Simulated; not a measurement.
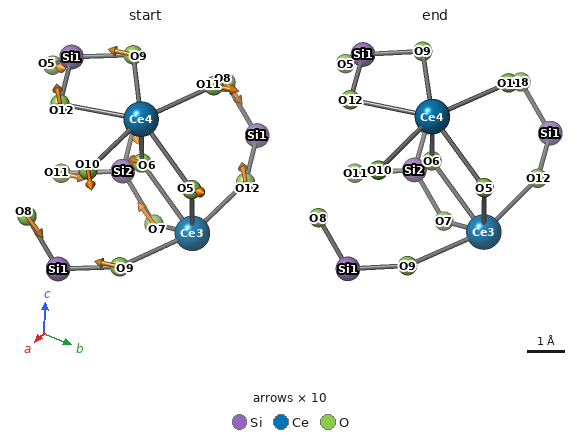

The structure of crystalline CeSiO4 (built on the zircon type) before (left) and after (right) a relaxation, at one scale. The orange arrows give the displacements (the part carried along by the change of the cell is left out), 10 times their true length.

The picture is a ball-and-stick view of the atoms within 4.2 Å of the atom that moves most (axes of the cell of the calculation), seen slightly off an axis.

The calculation used DFT PBE, scalar-relativistic, plane waves, PAW. Set-up: plane-wave cutoff 420 eV; k-point mesh 6 × 6 × 6; occupations gaussian; smearing width 0.05 eV; no spin polarisation; cell and atoms relaxed; force threshold 0.01 eV/Å; at most 60 steps.

Summarise the run.

Answer. Over 6 accepted moves (8 points after the start) the energy falls by 68.8 meV per atom. The largest force component goes from 1.9 to 0.00017 eV/Å. The pressure goes from 1.79 to 0.02 GPa. The SCF was repeated twice at an unchanged geometry on a basis and grid sized afresh for the cell, which shifted the energy by 1.8 meV per atom at most. The largest moves relative to the cell, 0.077 Å, are those of 8 atoms (O5, O6, O7, O8 and others). O6 goes along [−3 −2 −1]. Ce and Si stay in place. Cell: a = b = c 5.828 → 5.894 Å (+1.1 %), α 106.9° → 106.4°, β 106.9° → 106.4°, γ 114.7° → 115.7°. Volume +3.2 %. Some distances before and after: Ce3–O12 2.237 → 2.325 Å, Si1–O12 1.706 → 1.648 Å, Ce3–O10 2.383 → 2.426 Å, Si1–Ce4 3.142 → 3.135 Å. Bond angles that change, for instance: O5–Si1–O8 97.0° → 99.8°, Si1–O12–Ce3 149.8° → 152.4°, Ce3–O12–Ce4 111.1° → 108.7°. The space group stays I4_1/amd (No. 141). The run took 51 s on 4 threads of Arm Neoverse V1 (shared host), peak memory 0.69 GiB.

Limits of the set-up: 4f states are treated without a Hubbard U.
